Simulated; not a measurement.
System: the Po³²⁺ ion, configuration [Kr] 4d10 4f6 (4f5/2: 6). Theory: Dirac Kohn-Sham, PBE, spin-unpolarised, spherical densities, point nucleus (computed with the in-house radial solver).

Wanted: the number of electrons inside radius r (solid) and the radial density 4πr²ρ (dashed).

The count levels off at 52 electrons. Half of them lie within 0.199 bohr, 90 % within 0.473 bohr and 99 % within 0.681 bohr. The radial density has minima at 0.0205, 0.0852 and 0.249 bohr, where the count stands at 2.0, 11.0 and 30.0; these part the shells that the density resolves.

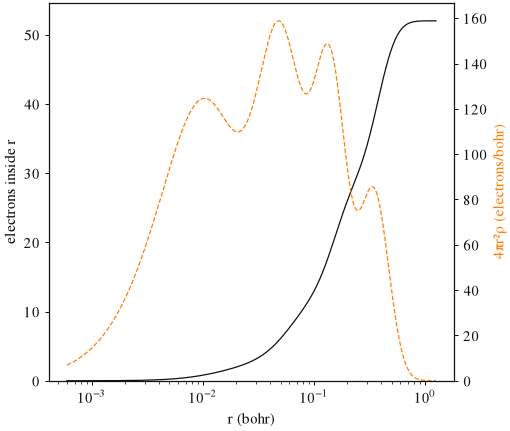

Timing: the run behind this took 0.13 s of wall time on one thread (processor not recorded).
